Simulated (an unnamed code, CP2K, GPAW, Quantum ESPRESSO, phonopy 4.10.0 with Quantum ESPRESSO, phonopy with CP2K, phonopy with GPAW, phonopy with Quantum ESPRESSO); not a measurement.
# SrLiI3 (Pm-3m): modes at Γ in several programs

Wanted: relaxed cell and Γ modes of SrLiI3 (Pm-3m), from more than one program.

Main program and level: Quantum ESPRESSO 7.5; DFT LDA, plane waves, GBRV ultrasoft pseudopotentials (first level).

The structure was built from a prototype and need not be the compound's stable phase.

## (1) Starting point

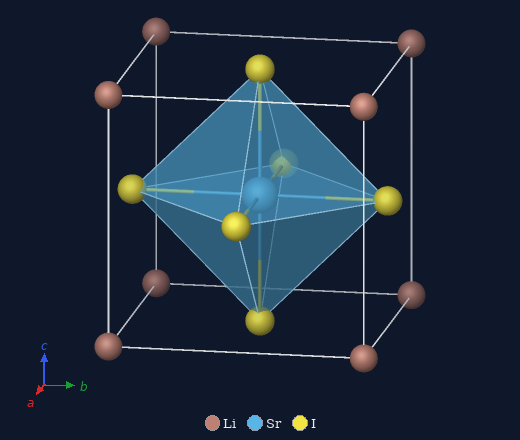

The starting structure, seen slightly off an axis (lithium pink, strontium blue, iodine yellow). Some periodic images of atoms are drawn too.

## (2) A probe with smearing

A cheap run with smearing and empty bands tells whether the crystal has a gap, which sets the smearing width and the k meshes later on.

This step: DFT LDA, scalar-relativistic, plane waves, PAW; PAW set soft_1 (unnamed code).

File input.yaml:

```yaml
crystal:
  lattice:
    - [6.6248, 0.0, 0.0]
    - [0.0, 6.6248, 0.0]
    - [0.0, 0.0, 6.6248]
  atoms:
    - { symbol: Li, position: [0.0, 0.0, 0.0] }
    - { symbol: Sr, position: [0.5, 0.5, 0.5] }
    - { symbol: I, position: [0.5, 0.5, 0.0] }
    - { symbol: I, position: [0.5, 0.0, 0.5] }
    - { symbol: I, position: [0.0, 0.5, 0.5] }
kpoints:
  mp_grid: { grid: [4, 4, 4] }
hamiltonian:
  xc: lda
  pseudopotentials: { kind: paw, paw: { folder: soft_1 }, xc_functional: pbe }
scf:
  occupations: { method: gaussian, width: 0.1 }
output:
  forces: true
  stress: true
  eigenvalues: true
```

On the command line:

```sh
> dft run input.yaml --threads 2 --pin off --max-ram 5120MiB --backend cpu --events-out ev --progress --plain --runs-dir out
```

Numbers of over 12 decimals in the logs are rounded to 6 here.

The program printed:

```text
Engine: dft, aarch64-unknown-linux-gnu
Pseudopotentials: kind: paw
Pseudopotential: Li, paw, valence charge 3, recommended cutoff 420 eV (normal), soft_1/Li.paw
Pseudopotential: Sr, paw, valence charge 10, recommended cutoff 420 eV (normal), soft_1/Sr.paw
Pseudopotential: I, paw, valence charge 17, recommended cutoff 420 eV (normal), soft_1/I.paw
Functional definition: SPW92
  exchange = slater_x
  correlation = pw_c
Crystal: 5 atoms, lattice volume = 290.749 Å³
Basis set: ecut = 420 eV, 5695 PW (Γ)
Bands: 39, of which v1, the nominal top of the filled ones, is band 32 counted from 1 (31 counted from 0)
Symmetry: 48 space group operations
Space group: Pm-3m (ITA 221), of the structure as read, at distance tolerance 6.6e-5 Å
k-points: 10 of 64
Non-local potential: Li, projectors of the file, l = 0: 3, l = 1: 2, l = 2: 1
Non-local potential: Sr, projectors of the file, l = 0: 3, l = 1: 2, l = 2: 2
[...]
--- Forces (eV/Å), atoms counted from 1 ---
  atom   1  Li    -0.00000000    -0.00000000    -0.00000000
  atom   2  Sr    -0.00000000     0.00000000     0.00000000
  atom   3  I     -0.00000000     0.00000000     0.00000000
  atom   4  I      0.00000000    -0.00000000    -0.00000000
  atom   5  I      0.00000000    -0.00000000    -0.00000000
  max |Σ_I F_I| component: 2.54e-29 eV/Å
--- Stress (GPa, compression-positive) ---
       -2.145285       0.000000       0.000000
       -0.000000      -2.145285       0.000000
        0.000000       0.000000      -2.145285
  P = ⅓ Tr σ = -2.1453 GPa (-21.453 kbar)
--- Band table (eV; the first three rows and the last of 10) ---
  k-point 0: bands = [... 28 lower, 0.2992, 0.4447, 0.4447, 0.4447, 3.0296, 4.8105, 4.8105, 4.8105, ... 1 higher]
  k-point 1: bands = [... 28 lower, 0.1876, 0.2564, 0.4060, 0.4060, 3.4102, 4.8471, 5.0477, 5.1892, ... 1 higher]
  k-point 2: bands = [... 28 lower, 0.0201, 0.2150, 0.3997, 0.3997, 3.9880, 4.5544, 4.8860, 5.4422, ... 1 higher]
  k-point 9: bands = [... 28 lower, -0.4742, 0.7247, 0.7247, 0.7247, 3.5396, 6.0208, 6.0208, 6.0208, ... 1 higher]
[key lines of the parts left out:]
SCF converged after 9 iterations
Free energy (F): -25719.027713 eV
Fermi energy:    1.881443 eV
```

Elapsed: 3.2 s, on 2 threads of Arm Neoverse V2, shared host; peak memory 0.47 GiB; 6 s of CPU time.

Worked out from the results:

- pressure: -2.145 GPa
- gap on the k-mesh: 2.305 eV
- volume per atom: 58.15 Å³

A gap of 2.3 eV opens on this mesh, so the crystal is taken as an insulator; the start stands at -2.1 GPa.

## (3) Relaxing the cell, Quantum ESPRESSO LDA

A level has its own equilibrium cell, which is sought here; levels that aren't relaxed below take the first one's cell. Plane waves with GBRV ultrasoft potentials: the basis doesn't move with the atoms and converges with the cutoff.

This step: DFT LDA, plane waves, GBRV ultrasoft pseudopotentials (Quantum ESPRESSO 7.5).

File relax.py:

```python
import os
import numpy as np
from ase.io import read, write
from ase.calculators.espresso import Espresso, EspressoProfile
from ase.constraints import FixSymmetry
from ase.optimize import BFGS
from ase.filters import FrechetCellFilter

def calculator(label):
    return Espresso(profile=EspressoProfile(command='mpirun -n 2 pw.x -nk 2', pseudo_dir=os.path.abspath('pseudo')), directory=label,
                    pseudopotentials={'Li': 'Li.upf', 'Sr': 'Sr.upf', 'I': 'I.upf'}, kpts=(4, 4, 4),
                    input_data=dict(ecutwfc=61.0, ecutrho=366.0, occupations='smearing', smearing='gaussian', degauss=0.002, conv_thr=1e-10,
                                    mixing_beta=0.7, electron_maxstep=200, tprnfor=True, tstress=True))

atoms = read('POSCAR')
atoms.set_constraint(FixSymmetry(atoms, symprec=1e-3))
atoms.calc = calculator('relax')
opt = BFGS(FrechetCellFilter(atoms), trajectory='relax.traj')
if not opt.run(fmax=0.002, steps=80):
    raise RuntimeError('relaxation not converged')
print('cell', atoms.cell.cellpar().round(4), 'volume per atom', round(atoms.get_volume() / len(atoms), 4))
```

File POSCAR:

```
Li Sr I 
 1.0000000000000000
     6.6247999999999996    0.0000000000000000    0.0000000000000000
     0.0000000000000000    6.6247999999999996    0.0000000000000000
     0.0000000000000000    0.0000000000000000    6.6247999999999996
 Li  Sr  I  
   1   1   3
Direct
  0.0000000000000000  0.0000000000000000  0.0000000000000000
  0.5000000000000000  0.5000000000000000  0.5000000000000000
  0.5000000000000000  0.5000000000000000  0.0000000000000000
  0.5000000000000000  0.0000000000000000  0.5000000000000000
  0.0000000000000000  0.5000000000000000  0.5000000000000000
```

On the command line:

```sh
> python relax.py
```

The program printed:

```text
[clock times left out]
Step          Energy          fmax
BFGS:    0    -3795.558667        0.782761
BFGS:    1    -3795.584596        0.763420
BFGS:    2    -3795.922548        0.343932
BFGS:    3    -3795.980669        0.123326
BFGS:    4    -3795.988225        0.012206
BFGS:    5    -3795.988254        0.000349
cell [ 6.1945  6.1945  6.1945 90.     90.     90.    ] volume per atom 47.5393
```

The steps of the relaxation:

| step | energy less that of the first step (eV) | volume (Å³) |
| --- | --- | --- |
| 1 | 0.0000 | 290.75 |
| 2 | -0.0259 | 288.80 |
| 3 | -0.3639 | 256.15 |
| 4 | -0.4220 | 232.15 |
| 5 | -0.4296 | 238.25 |
| 6 | -0.4296 | 237.70 |

| conventional cell, symmetrised | before | after | change |
| --- | --- | --- | --- |
| a (Å) | 6.625 | 6.195 | -6.5 % |
| b (Å) | 6.625 | 6.195 | -6.5 % |
| c (Å) | 6.625 | 6.195 | -6.5 % |
| volume (Å³/atom) | 58.15 | 47.54 | -18.2 % |

The relaxed structure:

```cif
data_structure
_symmetry_space_group_name_H-M 'P 1'
_symmetry_Int_Tables_number 1
_cell_length_a 6.1945
_cell_length_b 6.1945
_cell_length_c 6.1945
_cell_angle_alpha 90.000
_cell_angle_beta 90.000
_cell_angle_gamma 90.000
_cell_volume 237.70
loop_
_atom_site_label
_atom_site_type_symbol
_atom_site_fract_x
_atom_site_fract_y
_atom_site_fract_z
_atom_site_occupancy
Li1 Li 0.00000 0.00000 0.00000 1
Sr2 Sr 0.50000 0.50000 0.50000 1
I3 I 0.50000 0.50000 0.00000 1
I4 I 0.50000 0.00000 0.50000 1
I5 I 0.00000 0.50000 0.50000 1
```

Worked out from the results:

```
volume per atom : 47.54 Å³
```

The cutoff is raised for this step, since the stress converges more slowly than the forces and a low one would shrink the cell.

## (4) Displaced cells, Quantum ESPRESSO LDA (own cell)

At the zone centre all cells move alike, so single atoms of the unit cell are moved, by 0.01 Å along the few directions that symmetry leaves unlike.

File forces.py:

```python
import os
import numpy as np
from ase.io import read, write
from ase.calculators.espresso import Espresso, EspressoProfile
from glob import glob

def calculator(label):
    return Espresso(profile=EspressoProfile(command='mpirun -n 2 pw.x -nk 2', pseudo_dir=os.path.abspath('pseudo')), directory=label,
                    pseudopotentials={'Li': 'Li.upf', 'Sr': 'Sr.upf', 'I': 'I.upf'}, kpts=(4, 4, 4),
                    input_data=dict(ecutwfc=45.0, ecutrho=270.0, occupations='smearing', smearing='gaussian', degauss=0.002, conv_thr=1e-10,
                                    mixing_beta=0.7, electron_maxstep=200, tprnfor=True, tstress=False))

forces = []
for name in sorted(glob('POSCAR-*')):
    atoms = read(name, format='vasp')
    atoms.calc = calculator(name.replace('POSCAR', 'disp'))
    forces.append(atoms.get_forces())
    print(name, 'energy', round(atoms.get_potential_energy(), 6), 'eV  largest force', round(float(abs(forces[-1]).max()), 5), 'eV/A', flush=True)
np.save('forces.npy', np.array(forces))
```

File POSCAR:

```
Li Sr I 
 1.0000000000000000
     6.1945174999999990    0.0000000000000000    0.0000000000000000
     0.0000000000000000    6.1945174999999990    0.0000000000000000
     0.0000000000000000    0.0000000000000000    6.1945174999999990
 Li  Sr  I  
   1   1   3
Direct
  0.0000000000000000  0.0000000000000000  0.0000000000000000
  0.5000000000000000  0.5000000000000000  0.5000000000000000
  0.5000000000000000  0.5000000000000000  0.0000000000000000
  0.5000000000000000  0.0000000000000000  0.5000000000000000
  0.0000000000000000  0.5000000000000000  0.5000000000000000
```

File displace.py:

```python
import phonopy
from phonopy.interface.calculator import read_crystal_structure, write_supercells_with_displacements

cell, info = read_crystal_structure('POSCAR', interface_mode='vasp')
ph = phonopy.Phonopy(cell, supercell_matrix=[1, 1, 1], primitive_matrix='P')
ph.generate_displacements(distance=0.01)
write_supercells_with_displacements('vasp', ph.supercell, ph.supercells_with_displacements)
ph.save('phonopy_disp.yaml')
print(len(ph.supercells_with_displacements), 'displaced supercells of', len(ph.supercell), 'atoms')
```

On the command line:

```sh
> python displace.py
> python forces.py
```

The program printed:

```text
POSCAR-001 energy -3795.987742 eV  largest force 0.00571 eV/A
POSCAR-002 energy -3795.987441 eV  largest force 0.05179 eV/A
POSCAR-003 energy -3795.987544 eV  largest force 0.04346 eV/A
```

The largest force components lie between 0.0057 and 0.052 eV/Å. The forces are taken at 45 Ry, well under the cutoff of the relaxation, so they carry a larger basis error.

## (5) Force constants by phonopy, Quantum ESPRESSO LDA (own cell)

Forces over shifts give the constants, symmetry fills in the rest, and the drift of the forces is removed so that the acoustic modes vanish at Γ.

File phonons.py:

```python
import numpy as np
import phonopy

ph = phonopy.load('phonopy_disp.yaml', produce_fc=False, is_nac=False)
f = np.load('forces.npy')
ph.forces = f - f.mean(axis=1, keepdims=True)
ph.produce_force_constants()
ph.symmetrize_force_constants()
ph.run_qpoints([[0, 0, 0]])
print('THz', np.round(ph.qpoints.frequencies[0], 3))
ph.set_irreps([0, 0, 0], degeneracy_tolerance=0.05)
ph.show_irreps()
```

On the command line:

```sh
> python phonons.py
```

The program printed:

```text
THz [-4.565 -4.565 -4.565 -0.788 -0.788 -0.788 -0.     0.     0.     1.003
  1.003  1.003  4.967  4.967  4.967]

-------------------------------
  Irreducible representations
-------------------------------
q-point: [0. 0. 0.]
Point group: m-3m
Point group at q-point: m-3m

Original rotation matrices:

     1         2         3         4         5         6
 --------  --------  --------  --------  --------  --------
  1  0  0  -1  0  0   0 -1  0   0  1  0  -1  0  0   1  0  0
  0  1  0   0 -1  0   1  0  0  -1  0  0   0 -1  0   0  1  0
  0  0  1   0  0 -1   0  0  1   0  0 -1   0  0  1   0  0 -1

     7         8         9        10        11        12
 --------  --------  --------  --------  --------  --------
  0  1  0   0 -1  0   1  0  0  -1  0  0   0 -1  0   0  1  0
 -1  0  0   1  0  0   0 -1  0   0  1  0  -1  0  0   1  0  0
  0  0  1   0  0 -1   0  0 -1   0  0  1   0  0 -1   0  0  1

    13        14        15        16        17        18
 --------  --------  --------  --------  --------  --------
 -1  0  0   1  0  0   0  1  0   0 -1  0   0  0  1   0  0 -1
  0  1  0   0 -1  0   1  0  0  -1  0  0   1  0  0  -1  0  0
  0  0 -1   0  0  1   0  0 -1   0  0  1   0  1  0   0 -1  0

    19        20        21        22        23        24
 --------  --------  --------  --------  --------  --------
  0  0  1   0  0 -1   0  0  1   0  0 -1   0  0  1   0  0 -1
  0 -1  0   0  1  0  -1  0  0   1  0  0   0  1  0   0 -1  0
  1  0  0  -1  0  0   0 -1  0   0  1  0  -1  0  0   1  0  0

    25        26        27        28        29        30
 --------  --------  --------  --------  --------  --------
  0  0 -1   0  0  1   0  0 -1   0  0  1   0  0 -1   0  0  1
  1  0  0  -1  0  0   0 -1  0   0  1  0  -1  0  0   1  0  0
  0 -1  0   0  1  0  -1  0  0   1  0  0   0  1  0   0 -1  0

    31        32        33        34        35        36
 --------  --------  --------  --------  --------  --------
  0  0 -1   0  0  1   0  1  0   0 -1  0   1  0  0  -1  0  0
[...]
37        38        39        40        41        42
 --------  --------  --------  --------  --------  --------
[...]
43        44        45        46        47        48
 --------  --------  --------  --------  --------  --------
[...]
Transformation matrix:

 1.000  0.000  0.000
 0.000  1.000  0.000
 0.000  0.000  1.000

Rotation matrices after transformation matrix:

     E         i        C4        S4       C4^2       sgh
 --------  --------  --------  --------  --------  --------
[...]
C4        S4       C4^2       sgh       C2        sgd
 --------  --------  --------  --------  --------  --------
[...]
C4^2       sgh       C2        sgd       C3        S6
 --------  --------  --------  --------  --------  --------
[...]
C2        sgd       C3        S6        C4        S4
 --------  --------  --------  --------  --------  --------
[...]
C3        S6        C2        sgd       C3        S6
 --------  --------  --------  --------  --------  --------
[...]
C4        S4        C3        S6        C4        S4
 --------  --------  --------  --------  --------  --------
[...]
0  1  0   0 -1  0   0  0  1   0  0 -1   0  0  1   0  0 -1
  1  0  0  -1  0  0   1  0  0  -1  0  0   0 -1  0   0  1  0

    C3        S6        C2        sgd       C3        S6
 --------  --------  --------  --------  --------  --------
  0 -1  0   0  1  0  -1  0  0   1  0  0   0 -1  0   0  1  0
  0  0  1   0  0 -1   0  0  1   0  0 -1   0  0 -1   0  0  1
 -1  0  0   1  0  0   0  1  0   0 -1  0   1  0  0  -1  0  0

    C2        sgd       C3        S6        C4        S4
 --------  --------  --------  --------  --------  --------
 -1  0  0   1  0  0   0  1  0   0 -1  0   1  0  0  -1  0  0
  0  0 -1   0  0  1   0  0 -1   0  0  1   0  0 -1   0  0  1
  0 -1  0   0  1  0  -1  0  0   1  0  0   0  1  0   0 -1  0

Character table:

  1 (  -4.565): T1u
    ( 3,   0.0) ( 3, 180.0) ( 1,   0.0) ( 1, 180.0) ( 1, 180.0) ( 1,   0.0)
    ( 1,   0.0) ( 1, 180.0) ( 1, 180.0) ( 1,   0.0) ( 1, 180.0) ( 1,   0.0)
    ( 1, 180.0) ( 1,   0.0) ( 1, 180.0) ( 1,   0.0) ( 0,   0.0) ( 0,   0.0)
    ( 1, 180.0) ( 1,   0.0) ( 0,   0.0) ( 0,   0.0) ( 1,   0.0) ( 1, 180.0)
    ( 0,   0.0) ( 0,   0.0) ( 1, 180.0) ( 1,   0.0) ( 0,   0.0) ( 0,   0.0)
    ( 1,   0.0) ( 1, 180.0) ( 0,   0.0) ( 0,   0.0) ( 1,   0.0) ( 1, 180.0)
    ( 0,   0.0) ( 0,   0.0) ( 1, 180.0) ( 1,   0.0) ( 0,   0.0) ( 0,   0.0)
    ( 1, 180.0) ( 1,   0.0) ( 0,   0.0) ( 0,   0.0) ( 1,   0.0) ( 1, 180.0)

  4 (  -0.788): T2u
    ( 3,   0.0) ( 3, 180.0) ( 1, 180.0) ( 1,   0.0) ( 1, 180.0) ( 1,   0.0)
    ( 1, 180.0) ( 1,   0.0) ( 1, 180.0) ( 1,   0.0) ( 1,   0.0) ( 1, 180.0)
    ( 1, 180.0) ( 1,   0.0) ( 1,   0.0) ( 1, 180.0) ( 0,   0.0) ( 0,   0.0)
    ( 1,   0.0) ( 1, 180.0) ( 0,   0.0) ( 0,   0.0) ( 1, 180.0) ( 1,   0.0)
    ( 0,   0.0) ( 0,   0.0) ( 1,   0.0) ( 1, 180.0) ( 0,   0.0) ( 0,   0.0)
    ( 1, 180.0) ( 1,   0.0) ( 0,   0.0) ( 0,   0.0) ( 1, 180.0) ( 1,   0.0)
    ( 0,   0.0) ( 0,   0.0) ( 1,   0.0) ( 1, 180.0) ( 0,   0.0) ( 0,   0.0)
    ( 1,   0.0) ( 1, 180.0) ( 0,   0.0) ( 0,   0.0) ( 1, 180.0) ( 1,   0.0)

  7 (  -0.000): T1u
[...]
10 (   1.003): T1u
[...]
13 (   4.967): T1u
    ( 3,   0.0) ( 3, 180.0) ( 1,   0.0) ( 1, 180.0) ( 1, 180.0) ( 1,   0.0)
    ( 1,   0.0) ( 1, 180.0) ( 1, 180.0) ( 1,   0.0) ( 1, 180.0) ( 1,   0.0)
    ( 1, 180.0) ( 1,   0.0) ( 1, 180.0) ( 1,   0.0) ( 0,   0.0) ( 0,   0.0)
    ( 1, 180.0) ( 1,   0.0) ( 0,   0.0) ( 0,   0.0) ( 1,   0.0) ( 1, 180.0)
    ( 0,   0.0) ( 0,   0.0) ( 1, 180.0) ( 1,   0.0) ( 0,   0.0) ( 0,   0.0)
    ( 1,   0.0) ( 1, 180.0) ( 0,   0.0) ( 0,   0.0) ( 1,   0.0) ( 1, 180.0)
    ( 0,   0.0) ( 0,   0.0) ( 1, 180.0) ( 1,   0.0) ( 0,   0.0) ( 0,   0.0)
    ( 1, 180.0) ( 1,   0.0) ( 0,   0.0) ( 0,   0.0) ( 1,   0.0) ( 1, 180.0)
```

Numbers from this step:

| Item | Value |
| --- | --- |
| highest optical zone-centre mode (no LO-TO term) | 165.7 cm⁻¹ |
| lowest optical zone-centre mode | -152.3 cm⁻¹ |

No LO-TO term; unit eigenvectors of the mass-weighted matrix. Modes at Γ, with each element's share of the kinetic energy (negative means imaginary):

| mode | frequency (cm⁻¹) | symmetry | Li % | Sr % | I % |
| --- | --- | --- | --- | --- | --- |
| 1 | -152.3 | T1u | 97 | 0 | 3 |
| 2 | -152.3 | T1u | 97 | 0 | 3 |
| 3 | -152.3 | T1u | 97 | 0 | 3 |
| 4 | -26.3 | T2u | 0 | 0 | 100 |
| 5 | -26.3 | T2u | 0 | 0 | 100 |
| 6 | -26.3 | T2u | 0 | 0 | 100 |
| 7 | 0.0 | T1u | 1 | 18 | 80 |
| 8 | 0.0 | T1u | 1 | 18 | 80 |
| 9 | 0.0 | T1u | 1 | 18 | 80 |
| 10 | 33.5 | T1u | 2 | 29 | 69 |
| 11 | 33.5 | T1u | 2 | 29 | 69 |
| 12 | 33.5 | T1u | 2 | 29 | 69 |
| 13 | 165.7 | T1u | 0 | 53 | 47 |
| 14 | 165.7 | T1u | 0 | 53 | 47 |
| 15 | 165.7 | T1u | 0 | 53 | 47 |

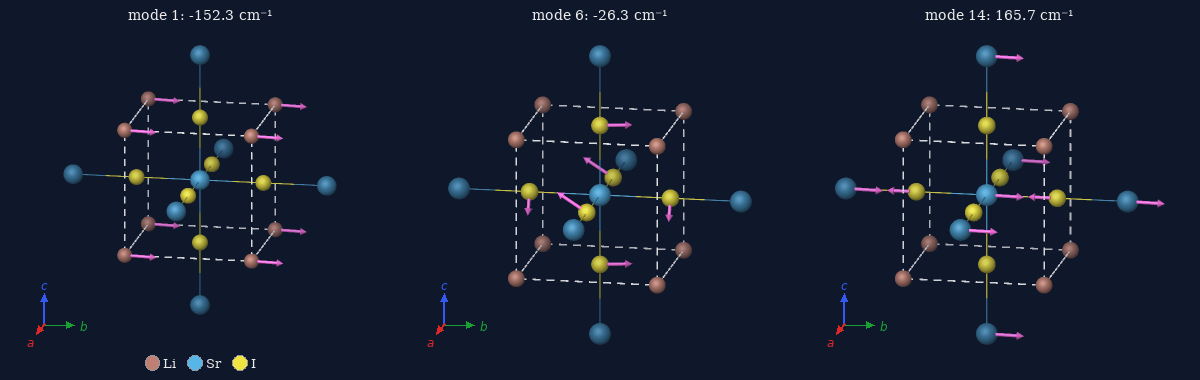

Displacement patterns of modes 1, 6 and 14 at Γ; arrows are exaggerated. Some periodic images of atoms are drawn too.

The lowest optical mode at Γ is imaginary, 152i cm⁻¹.

## (6) Relaxing the cell, GPAW LDA

A level has its own equilibrium cell, which is sought here; levels that aren't relaxed below take the first one's cell. Plane waves don't move with the atoms and converge with the cutoff; the PAW setups add fixed atomic parts.

This step: DFT LDA, scalar-relativistic, plane waves, GPAW PAW setups (GPAW 26.7.0).

File relax.py:

```python
import os
import numpy as np
from ase.io import read, write
from gpaw import GPAW, PW, FermiDirac
from ase.constraints import FixSymmetry
from ase.optimize import BFGS
from ase.filters import FrechetCellFilter

def calculator(label):
    return GPAW(mode=PW(850), xc='LDA', kpts={'size': (4, 4, 4), 'gamma': True}, occupations=FermiDirac(0.01),
                convergence={'forces': 1e-4, 'density': 1e-7}, maxiter=200, txt=label + '.txt')

atoms = read('POSCAR')
atoms.set_constraint(FixSymmetry(atoms, symprec=1e-3))
atoms.calc = calculator('relax')
opt = BFGS(FrechetCellFilter(atoms), trajectory='relax.traj')
if not opt.run(fmax=0.002, steps=80):
    raise RuntimeError('relaxation not converged')
print('cell', atoms.cell.cellpar().round(4), 'volume per atom', round(atoms.get_volume() / len(atoms), 4))
```

POSCAR is that of step 4.

On the command line:

```sh
> mpirun -n 2 gpaw python relax.py
```

The program printed:

```text
[clock times left out]
Step          Energy          fmax
BFGS:    0      -15.671336        0.029961
BFGS:    1      -15.671375        0.028636
BFGS:    2      -15.671779        0.000279
cell [ 6.2065  6.2065  6.2065 90.     90.     90.    ] volume per atom 47.816
cell [ 6.2065  6.2065  6.2065 90.     90.     90.    ] volume per atom 47.816
```

Step by step:

```csv
step,energy less that of the first step (eV),volume (Å³)
1,0.0000,237.70
2,0.0000,237.76
3,-0.0004,239.08
```

| conventional cell, symmetrised | before | after | change |
| --- | --- | --- | --- |
| a (Å) | 6.195 | 6.207 | +0.2 % |
| b (Å) | 6.195 | 6.207 | +0.2 % |
| c (Å) | 6.195 | 6.207 | +0.2 % |
| volume (Å³/atom) | 47.54 | 47.82 | +0.6 % |

Final coordinates:

```cif
data_structure
_symmetry_space_group_name_H-M 'P 1'
_symmetry_Int_Tables_number 1
_cell_length_a 6.2065
_cell_length_b 6.2065
_cell_length_c 6.2065
_cell_angle_alpha 90.000
_cell_angle_beta 90.000
_cell_angle_gamma 90.000
_cell_volume 239.08
loop_
_atom_site_label
_atom_site_type_symbol
_atom_site_fract_x
_atom_site_fract_y
_atom_site_fract_z
_atom_site_occupancy
Li1 Li 0.00000 0.00000 0.00000 1
Sr2 Sr 0.50000 0.50000 0.50000 1
I3 I 0.50000 0.50000 0.00000 1
I4 I 0.50000 0.00000 0.50000 1
I5 I 0.00000 0.50000 0.50000 1
```

Worked out from the results:

```yaml
volume_per_atom: 47.82 Å³
```

Its volume is 0.6 % above that of the first level. The cutoff is raised for this step, since the stress converges more slowly than the forces and a low one would shrink the cell.

(Part 1 of 3 ends here.)

[Host names and launcher messages were left out of these logs when they were recorded.]

[Logs are printed without paths, hosts, clocks, repeated set-up lines and the standing remarks that a program may print on its own settings, such as how far it seeks lower states.]

[Hosts, paths, dates, database ids (printed as entryN), source tags and the programs' standing remarks are cut or masked in the printed files.]
